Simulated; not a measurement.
## Run report: SiH₅ClO, geometry relaxation

The run: geometry relaxation of SiH₅ClO. Method and program: RKS PBE0-D4/6-31G*.

The input holds or restrains some coordinates. It belongs to a series of runs on one base structure; here: pulled along the bonds that form and break, towards end B. Figures and captions count atoms from 1; the log counts them from 0 in places.

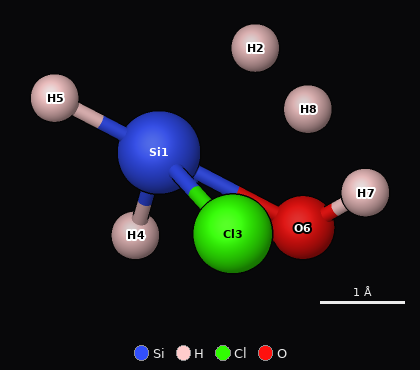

Figure 1. The starting structure (ball-and-stick view, seen at a tilt; atoms are numbered from 1 in the order of the input). Bond lengths as drawn: Cl–Si 2.13 Å, H–O 1.01 Å, H–Si 1.46 Å and O–Si 1.98 Å.

**Key numbers**

| quantity | value |
| --- | --- |
| outcome | converged under the restraints of the input |
| total energy | −22519.2452 eV |
| mean-field energy | −22519.1279 eV |
| largest force (length of the vector) at the end, held atoms and coordinates included | 1.508 eV/Å |
| hardware | 1 thread of AMD EPYC (Zen 3), 32 GiB of memory available, shared host |
| wall time | 23 s |
| peak memory | 0.15 GiB |

**Input**
```yaml
crystal:
  periodic: [false, false, false]
  atoms:
    - { symbol: Si, position_ang: [0.0, 0.0, 0.0] }
    - { symbol: H, position_ang: [0.0, 0.0, 1.81] }
    - { symbol: Cl, position_ang: [2.0086, 0.0, -0.7093] }
    - { symbol: H, position_ang: [-0.6877, 1.1914, -0.4862] }
    - { symbol: H, position_ang: [-0.6877, -1.1914, -0.4862] }
    - { symbol: O, position_ang: [1.0384, 1.566, 0.6243] }
    - { symbol: H, position_ang: [1.8153, 1.2522, 1.1883] }
    - { symbol: H, position_ang: [0.5308, 0.8005, 1.7351] }
basis:
  gaussian: { orbitals: "6-31G*" }
hamiltonian:
  xc: pbe0
  dispersion: d4
relax:
  f_tol: 0.15
  max_steps: 25
  restrain:
    - { distance: [0, 5], at: 1.68, k: 30.0 }
    - { distance: [7, 1], at: 0.66, k: 30.0 }
    - { distance: [0, 1], at: 2.66, k: 30.0 }
    - { distance: [7, 5], at: 2.21, k: 30.0 }
output:
  orbitals: {}
```

Launched with:
```bash
dft run input.yaml --threads 1 --pin off --max-ram 2048MiB --backend cpu --events-out ev --progress --plain --runs-dir out
```

**What the program printed**
```
The last accepted step is kept in [file] (removed where the run ends without a failure and the disk answers)
Engine: dft, x86_64-unknown-linux-gnu
Functional definition: PBE0
  parameter a = 0.25
  parameter kappa = 0.804
  parameter beta = 0.06672455060314922
  exchange = (1 - a)*pbe_x(kappa = kappa, mu = beta*pi^2/3) + a*exact_x
  correlation = pbe_c(beta = beta)
672 factors; integrals over basis functions are off by at most 6.5e-4 eV
mean field evaluation 1: about -22509.0670 eV, gradient 5.1e1 eV
mean field evaluation 2: about -22466.6027 eV, gradient 1.4e2 eV
mean field evaluation 4: about -22514.1311 eV, gradient 3.3e0 eV
mean field evaluation 8: about -22514.1886 eV, gradient 9.4e-2 eV
mean field evaluation 16: about -22514.1886 eV, gradient 1.2e-5 eV
mean field -22514.18858695 eV, -827.3811699052 hartree, gradient 1.2e-5 eV, S^2 0.000000; 0 other end points of the search recorded, 0 dependent functions left out
the calculation of the forces begins
reference -22514.18860904 eV, -827.3811707171 hartree; 22, 22 occupied and 41, 41 virtual orbitals, 672 factors
relax step   1: F+E_penalty+E_count = -22514.32344737 eV  Δ(F+E_penalty+E_count) = +0.000e0 eV  max|allowed force component| = 5.945e0 eV/Å  E_restraint = 22.43038544 eV  max|allowed force component, restraints' pulls added| = 2.425e1 eV/Å  Δτ_max = 0.0000 Å  (27 SCF iters, accepted)
  distance Si 0 - O 5 = 1.9800 Å
  distance H 7 - H 1 = 0.9634 Å
  distance Si 0 - H 1 = 1.8100 Å
  distance H 7 - O 5 = 1.4414 Å
these checks for a lower state are left out or cut short: starts, cluster_reference, orbital_swaps, neighbouring_geometries, increment
672 factors; integrals over basis functions are off by at most 6.0e-4 eV
mean field -22514.66846764 eV, -827.3988051953 hartree, gradient 1.6e-5 eV, S^2 0.000000; 0 other end points of the search recorded, 0 dependent functions left out
[... from here on the field's lines of each further geometry are left out, up to the last ...]
relax step   2: F+E_penalty+E_count = -22514.79413691 eV  Δ(F+E_penalty+E_count) = -4.707e-1 eV  max|allowed force component| = 3.681e0 eV/Å  E_restraint = 8.98332927 eV  max|allowed force component, restraints' pulls added| = 1.483e1 eV/Å  Δτ_max = 0.1948 Å  (36 SCF iters, accepted)
relax step   3: F+E_penalty+E_count = -22515.66508710 eV  Δ(F+E_penalty+E_count) = -8.710e-1 eV  max|allowed force component| = 3.623e0 eV/Å  E_restraint = 1.85726680 eV  max|allowed force component, restraints' pulls added| = 7.738e0 eV/Å  Δτ_max = 0.1947 Å  (34 SCF iters, accepted)
relax step   4: F+E_penalty+E_count = -22517.22720562 eV  Δ(F+E_penalty+E_count) = -1.562e0 eV  max|allowed force component| = 2.315e0 eV/Å  E_restraint = 0.11228292 eV  max|allowed force component, restraints' pulls added| = 1.741e0 eV/Å  Δτ_max = 0.1934 Å  (27 SCF iters, accepted)
relax step   5: F+E_penalty+E_count = -22518.20744363 eV  Δ(F+E_penalty+E_count) = -9.802e-1 eV  max|allowed force component| = 1.416e0 eV/Å  E_restraint = 0.05001725 eV  max|allowed force component, restraints' pulls added| = 8.893e-1 eV/Å  Δτ_max = 0.1938 Å  (28 SCF iters, accepted)
relax step   6: F+E_penalty+E_count = -22518.75113184 eV  Δ(F+E_penalty+E_count) = -5.437e-1 eV  max|allowed force component| = 7.998e-1 eV/Å  E_restraint = 0.07435609 eV  max|allowed force component, restraints' pulls added| = 1.298e0 eV/Å  Δτ_max = 0.1949 Å  (27 SCF iters, accepted)
relax step   7: F+E_penalty+E_count = -22519.09090865 eV  Δ(F+E_penalty+E_count) = -3.398e-1 eV  max|allowed force component| = 9.232e-1 eV/Å  E_restraint = 0.06308855 eV  max|allowed force component, restraints' pulls added| = 8.845e-1 eV/Å  Δτ_max = 0.1948 Å  (27 SCF iters, accepted)
relax step   8: F+E_penalty+E_count = -22519.22839354 eV  Δ(F+E_penalty+E_count) = -1.375e-1 eV  max|allowed force component| = 1.118e0 eV/Å  E_restraint = 0.05393293 eV  max|allowed force component, restraints' pulls added| = 5.433e-1 eV/Å  Δτ_max = 0.1992 Å  (26 SCF iters, accepted)
the calculation of the forces begins
reference -22519.12790513 eV, -827.5626865004 hartree; 22, 22 occupied and 41, 41 virtual orbitals, 672 factors
relax step   9: F+E_penalty+E_count = -22519.24514160 eV  Δ(F+E_penalty+E_count) = -1.675e-2 eV  max|allowed force component| = 1.439e0 eV/Å  E_restraint = 0.04383301 eV  max|allowed force component, restraints' pulls added| = 8.248e-2 eV/Å  Δτ_max = 0.1081 Å  (27 SCF iters, accepted)
```

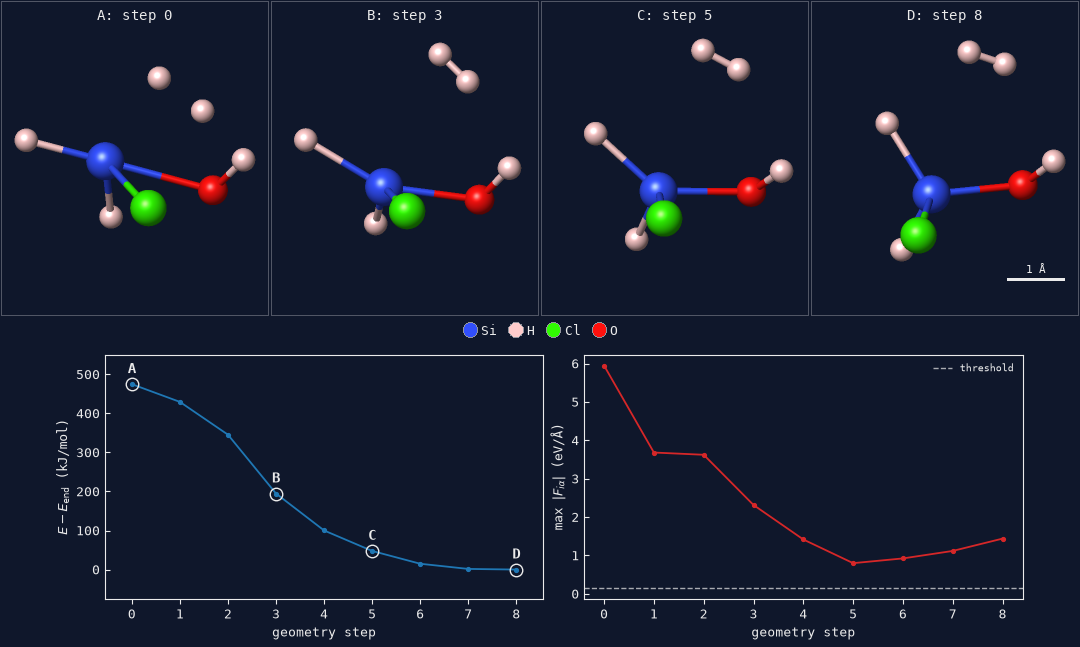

Figure 2. Frames of the restrained relaxation (ball-and-stick view, seen at a tilt) above the curves, on which the letters mark them (the first geometry is step 0 here and step 1 in the log).

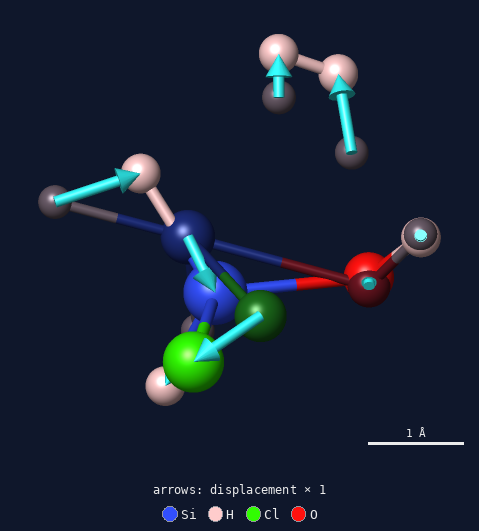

Figure 3. Start (faint) and end (solid) with the displacements as teal arrows, at true length (ball-and-stick view, seen at a tilt). The two geometries are laid on each other by the best rigid fit. After 8 geometry steps the energy has fallen by 474.9 kJ/mol. The largest force component goes from 5.9 to 1.4 eV/Å. The atom that moves furthest after the best rigid fit is H5 (0.95 Å). By element the largest moves are H 0.95 Å, Cl 0.89 Å, Si 0.67 Å, O 0.13 Å. Among the contacts that change: Si1–O6 1.980 → 1.664 Å, H2–H8 0.963 → 0.708 Å, Si1–Cl3 2.130 → 2.069 Å, O6–H7 1.010 → 0.965 Å. New bonds form: H2–H8 (0.96 → 0.71 Å). Among the angles that change: H5–Si1–O6 176.5° → 115.5°, Cl3–Si1–O6 67.1° → 110.3°, H4–Si1–O6 72.9° → 105.5°. (Atoms are counted from 1 in the order of the input.)

```
  distance Si 0 - O 5 = 1.6639 Å
  distance H 7 - H 1 = 0.7077 Å
  distance Si 0 - H 1 = 2.6759 Å
  distance H 7 - O 5 = 2.2216 Å
672 factors; integrals over basis functions are off by at most 9.8e-4 eV
mean field -22519.12788195 eV, -827.5626856484 hartree, gradient 6.2e-6 eV, S^2 0.000000; 1 other end points of the search recorded, 0 dependent functions left out
the calculation of the forces begins
reference -22519.12790513 eV, -827.5626865004 hartree; 22, 22 occupied and 41, 41 virtual orbitals, 672 factors
Total energy: -22519.24516479 eV, -827.5669957134 hartree
Atom 0 at     0.341406     0.430060    -0.354658 Å, force     0.231812     0.365995    -0.099354 eV/Å
Atom 1 at    -0.077858    -0.216742     2.207855 Å, force    -0.446882    -1.439390     0.052279 eV/Å
Atom 2 at     1.868543    -0.320253    -1.532578 Å, force    -0.008112     0.037411    -0.007319 eV/Å
Atom 3 at    -0.634385     1.141899    -1.202041 Å, force    -0.007617     0.016879    -0.033969 eV/Å
Atom 4 at    -0.256599    -0.768945     0.277198 Å, force     0.013943     0.011615    -0.058001 eV/Å
Atom 5 at     0.933339     1.573869     0.698780 Å, force    -0.032319    -0.197046    -0.564216 eV/Å
Atom 6 at     1.745361     1.342009     1.166698 Å, force    -0.006578     0.002734     0.009826 eV/Å
Atom 7 at     0.097893     0.436803     2.414746 Å, force     0.255753     1.201802     0.700755 eV/Å
Dipole moment:    -0.033539    -0.040610     0.281520 e Å
```

**Trajectory as extended XYZ (Å, eV, eV/Å), 9 frames, from step=1 to step=9**
```
8
Properties=species:S:1:pos:R:3:forces:R:3 step=1 energy=-22514.32345
Si    0.0000    0.0000    0.0000    2.7936   2.8574   0.1385
H     0.0000    0.0000    1.8100   -0.5096  -0.9374  -0.5428
Cl    2.0086    0.0000   -0.7093    0.5160  -3.5031  -2.3566
H    -0.6877    1.1914   -0.4862   -1.1449  -0.2607  -0.3221
H    -0.6877   -1.1914   -0.4862   -0.0629  -0.8898   0.4509
O     1.0384    1.5660    0.6243   -0.6154   0.4903   5.9453
H     1.8153    1.2522    1.1883   -0.2006   1.1054  -1.7621
H     0.5308    0.8005    1.7351   -0.7762   1.1378  -1.5511
8
Properties=species:S:1:pos:R:3:forces:R:3 step=2 energy=-22514.79414
Si    0.0694    0.0803   -0.1475    3.2560   3.0646   0.1529
H     0.0142    0.0195    2.0033   -0.1401  -0.3357   0.4335
Cl    2.0357   -0.0477   -0.7531    0.9892  -3.4597  -2.6357
H    -0.7123    1.2065   -0.5015   -1.6022   0.4581  -0.9916
H    -0.6793   -1.1893   -0.4794    0.4565  -0.0575   1.0297
O     1.0509    1.5892    0.5467   -0.8458  -0.1923   3.6814
H     1.8059    1.2713    1.1556   -1.1173   1.0073  -1.6924
H     0.4333    0.6889    1.8519   -0.9962  -0.4847   0.0223
8
Properties=species:S:1:pos:R:3:forces:R:3 step=3 energy=-22515.66509
Si    0.1624    0.1877   -0.2676    1.3789   1.6796   0.6282
H     0.0046    0.0139    2.1560   -1.5635  -2.5870   1.2016
Cl    2.0631   -0.1082   -0.8053    1.9731  -3.2559  -2.7352
H    -0.7450    1.2235   -0.5268   -1.7263   0.7984  -1.4042
H    -0.6583   -1.1712   -0.4488    1.0998   0.9918   0.9928
O     1.0592    1.6058    0.4494   -0.6724  -0.7469   3.6229
H     1.7726    1.2886    1.1248   -1.4502   1.1359  -1.9787
H     0.3592    0.5786    1.9943    0.9606   1.9841  -0.3274
8
Properties=species:S:1:pos:R:3:forces:R:3 step=4 energy=-22517.22721
Si    0.2393    0.2986   -0.3164    0.4814   0.5613   0.1018
H    -0.0403   -0.0528    2.2819   -1.3784  -2.3150   0.8491
Cl    2.1268   -0.2453   -0.9259    0.3974  -1.4502  -1.4043
H    -0.8049    1.2483   -0.6110   -0.7791   0.2780  -1.2730
H    -0.5835   -1.0954   -0.3944    1.1848   1.2322   0.8916
O     1.0334    1.6159    0.4508   -1.4691  -0.4984   1.2381
H     1.7334    1.3305    1.0481    0.5043   0.2269  -0.1283
H     0.3137    0.5190    2.1431    1.0587   1.9652  -0.2749
8
Properties=species:S:1:pos:R:3:forces:R:3 step=5 energy=-22518.20744
Si    0.2634    0.3661   -0.3205    0.1568   0.3237  -0.4342
H    -0.0723   -0.1305    2.2938   -0.7387  -1.4163   0.3794
Cl    2.0941   -0.3413   -1.0470   -0.2110  -0.2860  -0.7121
H    -0.8346    1.2509   -0.7717    0.0820  -0.0847  -0.8749
H    -0.4634   -1.0025   -0.2739    0.5958   0.7847   0.8893
O     0.9772    1.6291    0.5256    0.1178  -0.8310   1.1322
H     1.7872    1.3553    1.0137   -0.5100   0.3915  -0.4940
H     0.2663    0.4915    2.2560    0.5074   1.1181   0.1143
8
Properties=species:S:1:pos:R:3:forces:R:3 step=6 energy=-22518.75113
Si    0.2752    0.3957   -0.3286    0.1634   0.5677  -0.5307
H    -0.0758   -0.1882    2.2652   -0.3444  -0.7589   0.2658
Cl    2.0517   -0.3495   -1.1637   -0.3943   0.0460  -0.4234
H    -0.7942    1.2470   -0.9481    0.4368  -0.3286  -0.4777
H    -0.4111   -0.9330   -0.0995    0.3044   0.5028   0.6836
O     0.9423    1.6178    0.5990    0.3494  -0.7998   0.5455
H     1.8020    1.3621    1.0041   -0.6610   0.3027  -0.3144
H     0.2277    0.4667    2.3477    0.1456   0.4680   0.2513
8
Properties=species:S:1:pos:R:3:forces:R:3 step=7 energy=-22519.09091
Si    0.2959    0.4193   -0.3323   -0.0927   0.5537  -0.4488
H    -0.0841   -0.2178    2.2418   -0.4156  -0.9232   0.2073
Cl    1.9834   -0.3333   -1.2855   -0.1927   0.0458  -0.2721
H    -0.7188    1.2125   -1.1089    0.4540  -0.3381  -0.1031
H    -0.3772   -0.8624    0.0789    0.2350   0.4650   0.3481
O     0.9223    1.6087    0.6600   -0.1179  -0.5763  -0.1409
H     1.7857    1.3687    1.0304   -0.1072   0.1249   0.0202
H     0.2104    0.4232    2.3916    0.2371   0.6482   0.3892
8
Properties=species:S:1:pos:R:3:forces:R:3 step=8 energy=-22519.22839
Si    0.3201    0.4117   -0.3593    0.4940   0.5762  -0.2355
H    -0.0803   -0.1914    2.2183   -0.4523  -1.1183   0.1201
Cl    1.9203   -0.3270   -1.4743   -0.2917   0.1019   0.0293
H    -0.6584    1.1749   -1.1674    0.1011  -0.1292  -0.1294
H    -0.3061   -0.8138    0.1922    0.0536   0.0750   0.1374
O     0.9230    1.5705    0.6763   -0.0678  -0.3222  -0.4094
H     1.7312    1.3487    1.1592   -0.0797  -0.0111  -0.0797
H     0.1679    0.4450    2.4310    0.2429   0.8277   0.5672
8
Properties=species:S:1:pos:R:3:forces:R:3 step=9 energy=-22519.24514
Si    0.3414    0.4301   -0.3547    0.2318   0.3660  -0.0994
H    -0.0779   -0.2167    2.2079   -0.4469  -1.4394   0.0523
Cl    1.8685   -0.3203   -1.5326   -0.0081   0.0374  -0.0073
H    -0.6344    1.1419   -1.2020   -0.0076   0.0169  -0.0340
H    -0.2566   -0.7689    0.2772    0.0139   0.0116  -0.0580
O     0.9333    1.5739    0.6988   -0.0323  -0.1970  -0.5642
H     1.7454    1.3420    1.1667   -0.0066   0.0027   0.0098
H     0.0979    0.4368    2.4147    0.2558   1.2018   0.7008
```

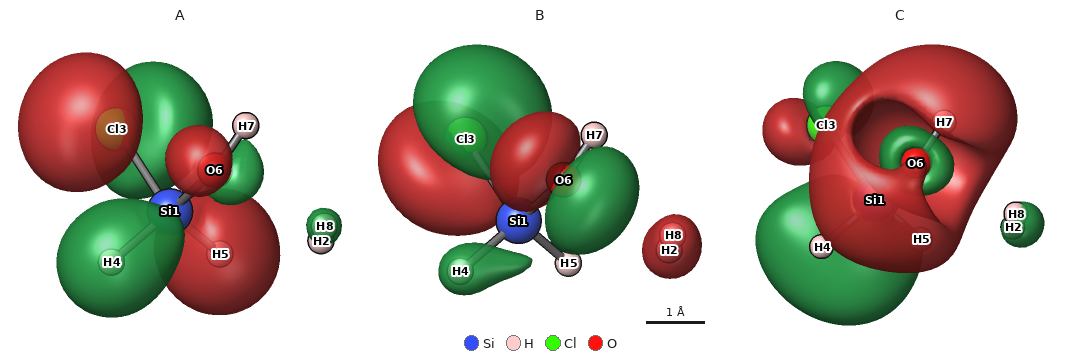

Figure 4. Three frontier orbitals at ±0.08 Å⁻³ᐟ² (green and red are the two phases). B is the HOMO−1 (−9.17 eV). A is the HOMO (−8.86 eV). C is the LUMO (0.66 eV). It lies mainly on Si1 (45 %), O6 (15 %), H7 (15 %) and Cl3 (10 %). The HOMO–LUMO gap is 9.52 eV between the orbital energies.

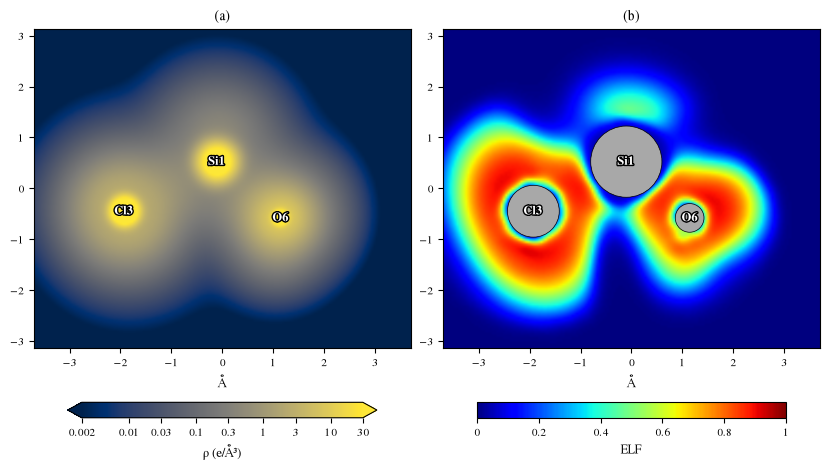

Figure 5. (a) total electron density; (b) electron localisation function on the plane of atoms Cl3, Si1 and O6. Grey discs, where drawn, cover atomic cores. The section cuts through Si, Cl and O sites. Si–O (1.66 Å): ρ is about 1.1 e/Å³ halfway; the ELF peaks at about 0.85 between the atoms (a shared but strongly polarised pair).

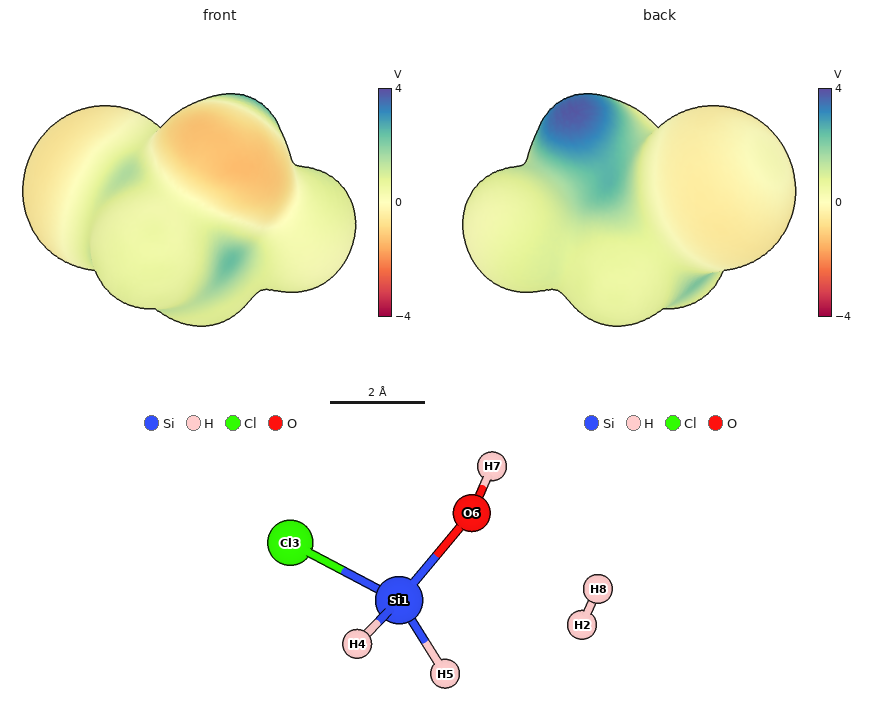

Figure 6. The electrostatic potential painted on the density surface at 0.004 e/bohr³, seen at a tilt and from behind; the colour scale runs from red (negative) to blue (positive). The bare structure is drawn below in the same view.
